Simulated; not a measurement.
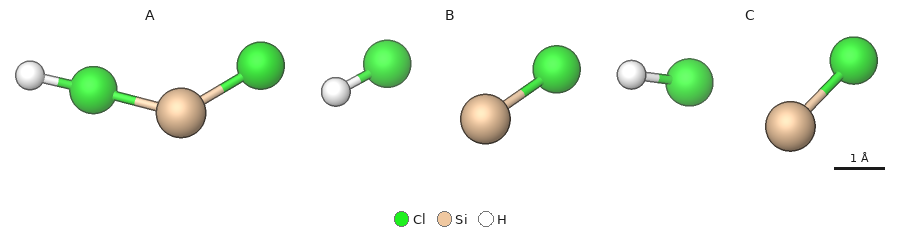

3 geometries from one relaxation of SiHCl$_{2}$ (charge +1), in shuffled order. A ball-and-stick model, seen at a tilt.

It is one of the separated reactants of a reaction.

All numbers below come from RKS PBE-D4/def2-SVP. Settings: force threshold 0.03 eV/Å; at most 250 steps.

> Put them in the order of the run, from the start to the converged end.

A, C, B. They are steps 0, 3, 9, at +239.8 kJ/mol, +20.9 kJ/mol relative to the last. The energy falls by 239.8 kJ/mol in 9 geometry steps. Largest force component: 7.5 eV/Å at the start, 0.0047 eV/Å at the end. The largest move after the best rigid fit is that of a Cl atom, 0.60 Å. By element the largest moves are Cl 0.60 Å, Si 0.35 Å, H 0.35 Å. Some distances before and after: Cl–Si 1.946 → 2.595 Å, Cl–Si 1.946 → 2.023 Å, Cl–H 1.330 → 1.313 Å. Bonds break: Cl–Si (1.95 → 2.60 Å).

The run behind this (4 atoms in its input) needed 8 s on 2 threads of Arm Neoverse V1. Launch command: `dft run in.yaml --threads 2 --pin off --events-out ev --progress --plain --max-ram 4352MiB`. The host was shared, so the time is rough. The program was a development build.
